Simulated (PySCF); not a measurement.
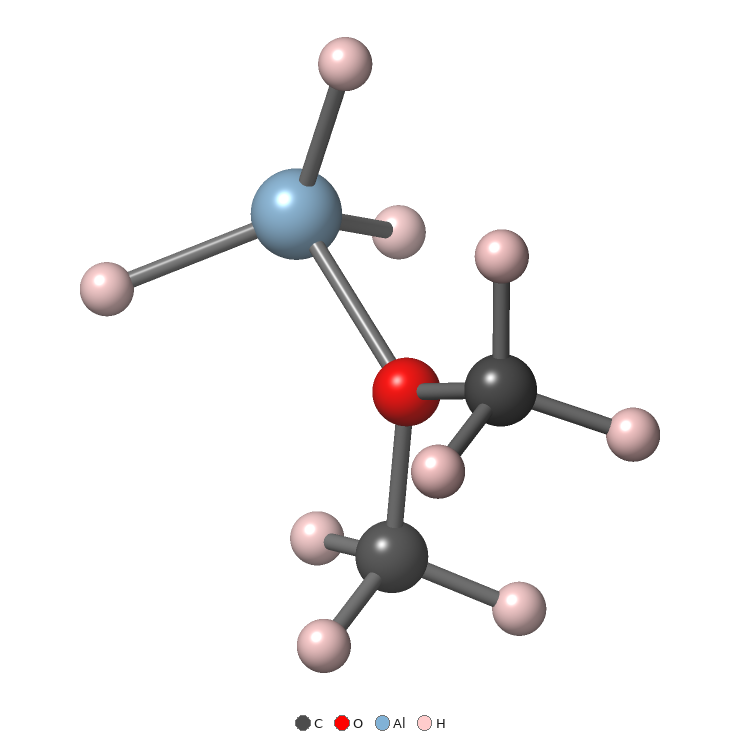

The geometry was computed by an optimisation with GFN2-xTB. No frequency run is at hand to confirm it as a minimum. Level of theory: CAM-B3LYP/def2-SVPD, gas phase (PySCF 2.14.0). Excitations: vertical, linear response.

Question: Give the HOMO–LUMO gap at this level.

Answer: 9.39 eV.

Question: Estimate the lowest vertical singlet excitation.

Answer: 6.55 eV.

Question: What is the brightest of the 8 lowest singlets?

Answer: 7.15 eV.

Question: Estimate the dipole moment.

Answer: 5.28 D.

The geometry is semi-empirical. Around Al such bond lengths and angles can be off by a tenth of an ångström or more and by several degrees, and values that hang on the shape move with them.

Cost: the TDDFT CAM-B3LYP/def2-SVPD run behind this (13 atoms in its input) took 16 s of wall time on one thread (processor not recorded).
